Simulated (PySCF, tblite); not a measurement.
# C4H9AlF2O: geometry, infrared bands and NMR shifts

What infrared bands and NMR shifts should C4H9AlF2O (`F[C@@H]1CC[C@H](F)[O+]1[AlH3-]`) show?

Computed with tblite 0.8.0 and PySCF 2.14.0, with density-fitted response routines of our own, on a single molecule in the gas phase. Atoms count from 0, in the outputs and in this text.

### 1 The molecule as given

17 atoms, charge 0, multiplicity 1; geometry from: force field or distance geometry start.

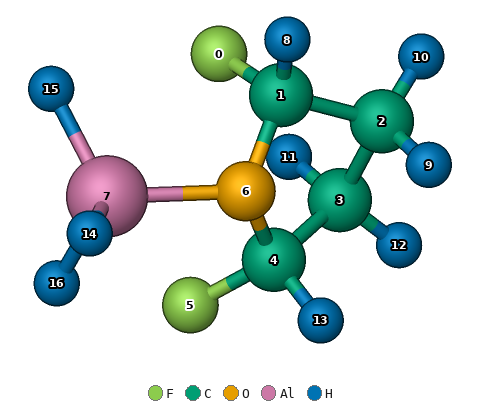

As it starts; fluorine green, carbon teal, oxygen amber, aluminium pink, hydrogen blue, atoms numbered.

### 2 Geometry optimisation with GFN2-xTB

Job settings and geometry (Å):

```
{"job": {"kind": "relax", "xc": "GFN2-xTB", "basis": "xTB"}, "charge": 0, "multiplicity": 1}
F      0.257000    -0.226300     1.753500
C     -0.291600     0.725000     0.880900
C     -1.678800     0.227100     0.568000
C     -1.267100    -1.074500    -0.094700
C     -0.182100    -0.513300    -0.984600
F      0.799900    -1.427900    -1.262800
O      0.316200     0.631000    -0.349200
Al     2.140500     0.600600    -0.275900
H     -0.260400     1.708800     1.352200
H     -2.091000     0.858200    -0.234300
H     -2.331700     0.099500     1.433800
H     -0.800000    -1.689000     0.702200
H     -2.077300    -1.576500    -0.619500
H     -0.616000    -0.125600    -1.949700
H      2.696000     1.862300    -1.101800
H      2.704500     0.634500     1.211700
H      2.674900    -0.701800    -1.039800
```

Started as:

```sh
$ OMP_NUM_THREADS=1 python probes_run.py task.json out
```

This one command runs all jobs of the session in turn.

Output:

```text
step      E/eV     max force
  0    -754.91370    3.971
  1    -755.28786    2.932
  2    -755.72798    1.248
  3    -755.88749    0.861
  4    -756.00637    0.800
  5    -756.06076    0.606
  6    -756.10872    0.573
  7    -756.15376    0.524
  8    -756.19141    0.505
  9    -756.22415    0.529
 10    -756.25967    0.480
 11    -756.29440    0.385
 12    -756.32254    0.375
 13    -756.34429    0.366
 14    -756.36073    0.272
 15    -756.37030    0.217
 16    -756.37788    0.251
 17    -756.38600    0.242
 18    -756.39569    0.269
 19    -756.40696    0.270
 20    -756.41695    0.212
 21    -756.42448    0.199
 22    -756.43117    0.172
 23    -756.43759    0.186
 24    -756.44357    0.197
 25    -756.44946    0.178
 26    -756.45565    0.186
 27    -756.46201    0.171
 28    -756.46739    0.152
 29    -756.47133    0.160
 30    -756.47519    0.153
 31    -756.48018    0.161
 32    -756.48679    0.223
 33    -756.49496    0.224
 34    -756.50299    0.266
 35    -756.50929    0.252
 36    -756.51456    0.200
 37    -756.51966    0.184
 38    -756.52484    0.247
 39    -756.53162    0.289
 40    -756.54210    0.253
 41    -756.55360    0.275
 42    -756.56511    0.260
 43    -756.58099    0.381
 44    -756.59871    0.393
 45    -756.61617    0.476
 46    -756.59354    0.703
 47    -756.63554    0.249
 48    -756.64229    0.227
 49    -756.65863    0.213
 50    -756.66759    0.290
 51    -756.67482    0.227
 52    -756.68089    0.209
 53    -756.68779    0.185
 54    -756.69467    0.234
 55    -756.70069    0.214
 56    -756.70533    0.157
 57    -756.70899    0.199
 58    -756.71242    0.145
 59    -756.71580    0.155
 60    -756.72062    0.148
 61    -756.72474    0.156
 62    -756.72944    0.185
 63    -756.73399    0.167
 64    -756.73840    0.148
 65    -756.74220    0.159
 66    -756.74500    0.160
 67    -756.74825    0.132
 68    -756.75099    0.112
 69    -756.75269    0.085
 70    -756.75384    0.063
 71    -756.75427    0.040
 72    -756.75455    0.048
 73    -756.75485    0.040
 74    -756.75523    0.055
 75    -756.75557    0.040
 76    -756.75582    0.035
 77    -756.75601    0.036
 78    -756.75623    0.042
 79    -756.75649    0.052
 80    -756.75679    0.039
 81    -756.75709    0.038
 82    -756.75733    0.028
 83    -756.75751    0.031
 84    -756.75763    0.028
 85    -756.75775    0.030
 86    -756.75791    0.028
 87    -756.75809    0.032
 88    -756.75824    0.027
 89    -756.75836    0.025
 90    -756.75847    0.024
 91    -756.75858    0.025
 92    -756.75865    0.019
 93    -756.75870    0.017
 94    -756.75874    0.014
 95    -756.75878    0.018
 96    -756.75882    0.017
 97    -756.75887    0.017
 98    -756.75891    0.019
 99    -756.75896    0.018
100    -756.75902    0.019
101    -756.75907    0.015
102    -756.75913    0.018
103    -756.75919    0.020
104    -756.75930    0.037
105    -756.75948    0.048
106    -756.75974    0.059
107    -756.76013    0.077
108    -756.76071    0.092
109    -756.76156    0.097
110    -756.76269    0.108
111    -756.76393    0.097
112    -756.76476    0.069
113    -756.76526    0.052
114    -756.76542    0.103
115    -756.76597    0.059
116    -756.76626    0.035
117    -756.76651    0.040
118    -756.76666    0.033
119    -756.76682    0.027
120    -756.76701    0.021
121    -756.76715    0.019
122    -756.76722    0.017
123    -756.76726    0.012
124    -756.76728    0.010
125    -756.76731    0.012
126    -756.76734    0.011
127    -756.76736    0.012
128    -756.76738    0.007
```

Relaxation path: (not every step is listed)

```tsv
step	energy from step 0 (eV)	largest force (eV/Å)
0	0.0000	3.9713
1	-0.3742	2.9321
2	-0.8143	1.2483
3	-0.9738	0.8609
4	-1.0927	0.8005
5	-1.1471	0.6058
6	-1.1950	0.5726
7	-1.2401	0.5242
8	-1.2777	0.5052
19	-1.4933	0.2703
30	-1.5615	0.1533
41	-1.6399	0.2747
52	-1.7672	0.2085
63	-1.8203	0.1671
74	-1.8415	0.0547
85	-1.8441	0.0297
96	-1.8451	0.0173
107	-1.8464	0.0773
118	-1.8530	0.0334
123	-1.8536	0.0124
124	-1.8536	0.0103
125	-1.8536	0.0122
126	-1.8536	0.0108
127	-1.8537	0.0117
128	-1.8537	0.0071
```

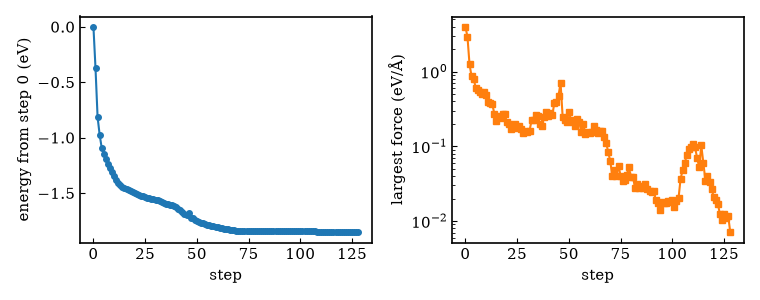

Energy and force, step by step.

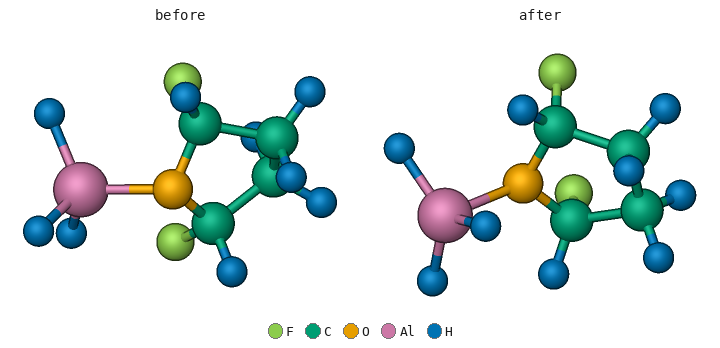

Before and after, at one scale.

Close pairs (by a distance rule), those that changed most:

```tsv
bond	before (Å)	after (Å)	change (Å)
O6–Al7	1.826	1.894	+0.067
F0–C1	1.403	1.363	-0.040
C4–H13	1.127	1.095	-0.032
Al7–H16	1.602	1.571	-0.031
Al7–H15	1.591	1.568	-0.023
C3–C4	1.511	1.533	+0.021
C2–C3	1.518	1.538	+0.020
C3–H11	1.109	1.089	-0.020
```

The final coordinates are the input of the step that follows.

### 3 Infrared spectrum with GFN2-xTB

Job settings and geometry (Å):

```
{"job": {"kind": "ir", "xc": "GFN2-xTB", "basis": "xTB"}, "charge": 0, "multiplicity": 1}
F      0.102112    -0.497404     2.187964
C     -0.018611     0.326061     1.108761
C     -1.446798     0.311460     0.572584
C     -1.412408    -0.777388    -0.512676
C      0.072334    -1.137834    -0.631931
F      0.310750    -2.351522    -0.052770
O      0.773827    -0.159296     0.071120
Al     2.023899     1.122796    -0.544498
H      0.372809     1.306086     1.407311
H     -1.680173     1.286273     0.148218
H     -2.148974     0.086923     1.372920
H     -1.969277    -1.666124    -0.218130
H     -1.797600    -0.413400    -1.462292
H      0.478828    -1.191421    -1.647197
H      0.951789     2.258546    -0.842731
H      2.851471     1.262110     0.779813
H      2.529025     0.246164    -1.746378
```

Output:

```text
mode    cm-1     km/mol
  1      19.4      2.25
  2      67.0      8.62
  3     104.5      1.38
  4     127.7      1.70
  5     166.5      0.57
  6     257.6      6.22
  7     371.6      0.50
  8     417.4     18.68
  9     425.7      9.77
 10     483.0      8.66
 11     513.7      4.30
 12     574.1     28.49
 13     722.5      1.74
 14     771.0    226.66
 15     777.4    278.05
 16     793.0    387.67
 17     805.3    277.02
 18     819.0     88.04
 19     896.2      7.57
 20     939.6     22.25
 21     963.1     73.99
 22     983.4     71.14
 23    1025.9    152.06
 24    1071.7     59.67
 25    1091.0     19.91
 26    1113.8     42.33
 27    1167.7     87.50
 28    1191.2     10.09
 29    1199.5      4.47
 30    1239.6     42.50
 31    1273.0      8.32
 32    1278.4      1.75
 33    1290.3     12.15
 34    1302.3     14.74
 35    1437.0      4.88
 36    1460.4     16.08
 37    1593.6    293.69
 38    1670.0    187.09
 39    1688.5    334.51
 40    2921.1     17.43
 41    2950.0      8.20
 42    3019.3      0.74
 43    3026.0      4.77
 44    3035.3      4.41
 45    3038.0      6.31
```

The strongest bands and the atoms that carry them (share of the mass-weighted mode):

```tsv
cm⁻¹	km/mol	atoms
771	226.7	H16 59 %, H15 19 %, H14 15 %
777	278.1	H14 48 %, H15 44 %
793	387.7	H14 25 %, H16 18 %, H15 14 %
805	277.0	O6 11 %, H14 10 %, H10 10 %
1026	152.1	C4 17 %, C1 15 %
1594	293.7	H14 96 %
1670	187.1	H16 86 %, H15 11 %
1688	334.5	H15 85 %, H16 10 %
```

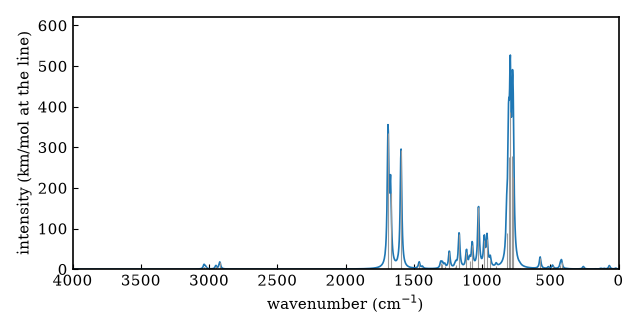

The infrared spectrum from these modes, unscaled. Lines are broadened to a width of 14 cm⁻¹ (Lorentzian).

### 4 NMR shieldings: PBE0/pcSseg-1

Settings changed since step 3:

```diff
@@ -1,2 +1,2 @@
-{"job": {"kind": "ir", "xc": "GFN2-xTB", "basis": "xTB"}, "charge": 0, "multiplicity": 1}
+{"job": {"kind": "nmr", "xc": "PBE0", "basis": "pcSseg-1"}, "charge": 0, "multiplicity": 1}
 F      0.102112    -0.497404     2.187964
```

With the program's defaults for keys left out, this is: GIAO PBE0/pcSseg-1 NMR shielding, non-relativistic, gas phase.

Output:

```text
coarse grid: 14808 points
cycle   1  E = -674.3552285007  dE =  1.115e+00  |g| = 8.060e-01  |ddm| = 3.574e+00
cycle   2  E = -674.2747767927  dE =  8.045e-02  |g| = 1.113e+00  |ddm| = 1.057e+00
cycle   3  E = -674.4692128546  dE = -1.944e-01  |g| = 8.241e-02  |ddm| = 6.234e-01
cycle   4  E = -674.4700624252  dE = -8.496e-04  |g| = 4.528e-02  |ddm| = 7.615e-02
cycle   5  E = -674.4704218638  dE = -3.594e-04  |g| = 9.240e-03  |ddm| = 3.320e-02
cycle   6  E = -674.4704334329  dE = -1.157e-05  |g| = 3.700e-03  |ddm| = 6.945e-03
cycle   7  E = -674.4704362345  dE = -2.802e-06  |g| = 3.459e-04  |ddm| = 2.913e-03
final grid: 139488 points
cycle   8  E = -674.5410535592  dE = -4.982e-05  |g| = 1.126e-02  |ddm| = 3.226e-02
cycle   9  E = -674.5410340366  dE =  1.952e-05  |g| = 1.562e-02  |ddm| = 1.517e-02
cycle  10  E = -674.5410771978  dE = -4.316e-05  |g| = 8.199e-04  |ddm| = 8.648e-03
cycle  11  E = -674.5410773258  dE = -1.280e-07  |g| = 3.004e-04  |ddm| = 9.114e-04
cycle  12  E = -674.5410773423  dE = -1.655e-08  |g| = 1.060e-04  |ddm| = 2.631e-04
cycle  13  E = -674.5410773438  dE = -1.507e-09  |g| = 3.292e-05  |ddm| = 7.082e-05
cycle  14  E = -674.5410773440  dE = -1.712e-10  |g| = 3.676e-06  |ddm| = 2.498e-05
converged SCF energy = -674.5410773440

GIAO shielding tensors (ppm)
atom      isotropic    diamagn.    paramagn.     s11        s22        s33       span
  0 F      310.027     473.420    -163.393    206.719    334.480    388.882    182.163
  1 C       68.167     243.241    -175.075     45.144     71.660     87.696     42.551
  2 C      153.545     250.778     -97.233    126.684    153.251    180.701     54.018
  3 C      152.570     251.615     -99.045    124.629    151.661    181.422     56.794
  4 C       67.986     241.024    -173.038     39.523     73.676     90.759     51.236
  5 F      297.421     472.612    -175.191    195.049    331.741    365.474    170.425
  6 O      182.879     404.791    -221.913    140.051    196.609    211.976     71.924
  7 Al     407.529     795.702    -388.172    381.289    412.795    428.504     47.215
  8 H       25.004      30.218      -5.214     21.665     24.943     28.405      6.739
  9 H       29.214      30.313      -1.099     25.190     26.717     35.735     10.545
 10 H       29.168      28.894       0.274     25.138     26.516     35.850     10.711
 11 H       29.071      28.869       0.202     25.091     26.710     35.413     10.322
 12 H       29.229      29.866      -0.637     24.994     26.970     35.723     10.730
 13 H       25.001      29.556      -4.555     22.067     24.268     28.669      6.603
 14 H       27.638      30.565      -2.927     23.637     27.362     31.916      8.279
 15 H       27.191      29.877      -2.686     23.641     26.181     31.752      8.111
 16 H       27.491      30.240      -2.749     23.800     26.798     31.875      8.075
```

Wall time 57 s (1 thread of Arm Neoverse N1, shared host); peak memory 0.77 GiB.

Shifts follow as δ = σ(reference) − σ, with reference shieldings (ppm) from runs at the same level and on the same kind of geometry: ¹H TMS 31.72, ¹³C TMS 186.9, ¹⁹F CFCl3 170.9, ¹⁷O H2O 336.1, ²⁷Al AlH4- 490.0. The references are single molecules in the gas phase, so shifts against H2O, NH3, PH3, H3PO4 or CFCl3 are not on the usual liquid scales and can be off by tens of ppm. Shifts against hydride references such as AlH4− lie on their own scale. Atoms listed in one row are averaged.

```tsv
atoms	environment	σ (ppm)	δ (ppm)
C1, C4	sp3 CH bonded to F and O	68.1	118.8
C2, C3	sp3 CH2 in a ring	153.1	33.9
H8, H13	hydrogen on an sp3 CH bonded to F and O	25.00	6.71
H14, H15, H16	hydrogen on an aluminium bonded to O	27.44	4.28
H10, H11	hydrogen on an sp3 CH2 in a ring	29.12	2.60
H9, H12	hydrogen on an sp3 CH2 in a ring	29.22	2.50
F0, F5	fluorine on an sp3 carbon	303.7	-132.8
O6	donor oxygen of a Lewis adduct	182.9	153.2
Al7	aluminium bonded to O, 3 H	407.5	82.4
```

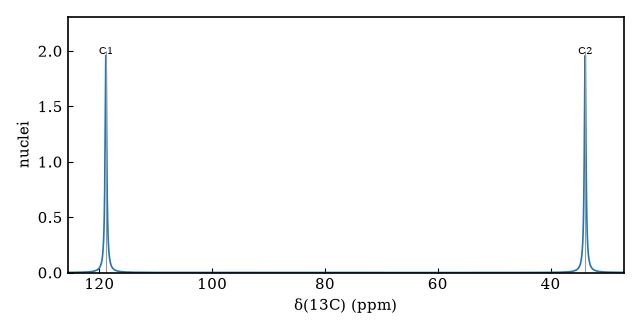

¹³C lines at the computed shifts, without couplings. Lines are broadened to a width of 0.34 ppm (Lorentzian).

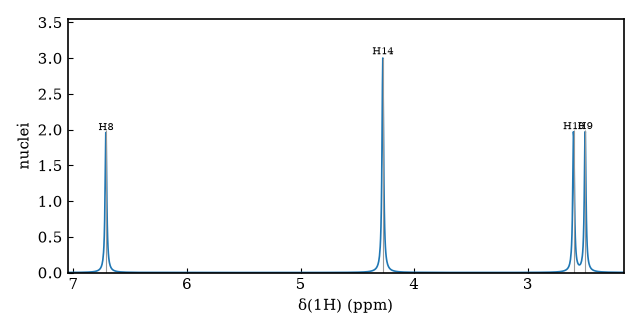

¹H lines at the computed shifts, without couplings. Lines are broadened to a width of 0.02 ppm (Lorentzian).

Charges from the same density, by scheme (e):

```tsv
atoms	Mulliken	IAO	Hirshfeld	ESP fit
F0, F5	-0.30	-0.30	-0.10	-0.21
C1, C4	0.45	0.35	0.15	0.28
C2, C3	-0.24	-0.30	-0.07	-0.14
O6	-0.61	-0.31	-0.04	-0.20
Al7	0.71	0.48	0.31	0.75
```

Hirshfeld charges:

F0 -0.10; C1 0.15; C2 -0.07; C3 -0.07; C4 0.16; F5 -0.10; O6 -0.04; Al7 0.31; H8 0.06; H9 0.06; H10 0.06; H11 0.06; H12 0.06; H13 0.07; H14 -0.21; H15 -0.19; H16 -0.20

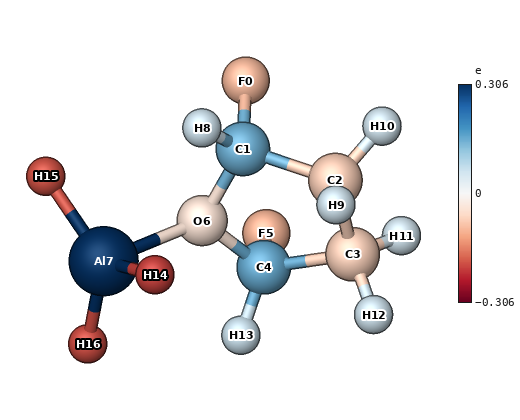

Hirshfeld charges, as colours on the atoms.

Mayer bond orders: F0–C1 0.94, C1–C2 1.02, C2–C3 1.05, C3–C4 1.03, C4–F5 0.93, C4–O6 0.83, O6–Al7 0.27, O6–C1 0.83.

Ring of atoms C1, C2, C3, C4, O6: NICS(0) -6.5, NICS(1) -3.4, NICS(1)zz -5.1 ppm (means of both faces; NICS(1) differs between them: -4.7 and -2.1).

### 5 What came out

```
                                                                 quantity                       value
                                strongest single infrared mode (GFN2-xTB)        793 cm⁻¹, 388 km/mol
                                             zero-point energy (GFN2-xTB)               74.5 kcal/mol
  ¹³C shifts against TMS (PBE0/pcSseg-1, means over atoms taken as alike)             118.8, 33.9 ppm
   ¹H shifts against TMS (PBE0/pcSseg-1, means over atoms taken as alike)  6.71, 4.28, 2.60, 2.50 ppm
¹⁹F shifts against CFCl3 (PBE0/pcSseg-1, means over atoms taken as alike)                  -132.8 ppm
                                   ¹⁷O shifts against H2O (PBE0/pcSseg-1)                   153.2 ppm
                                ²⁷Al shifts against AlH4- (PBE0/pcSseg-1)                    82.4 ppm
```

**Reading.** Relaxing lowered the energy by 1.854 eV in 128 steps; the close pair that moved most is O6–Al7, from 1.826 to 1.894 Å. All 45 modes are real, so the xTB geometry is a minimum. The strongest single mode, at 793 cm⁻¹, has its largest shares on H14, H16 and H15 (the list is cut at 3 atoms). GFN2-xTB is a fitted tight-binding method: band positions and strengths are rough. Its intensities can rank the bands wrongly. The most deshielded hydrogen is H8, H13 (mean) (hydrogen on an sp3 CH bonded to F and O), at 6.71 ppm: its carbon carries F and O, an electronegative neighbour. At PBE0/pcSseg-1: The widest tensor belongs to F0, F5: span 176 ppm, with a paramagnetic part of -169 ppm.
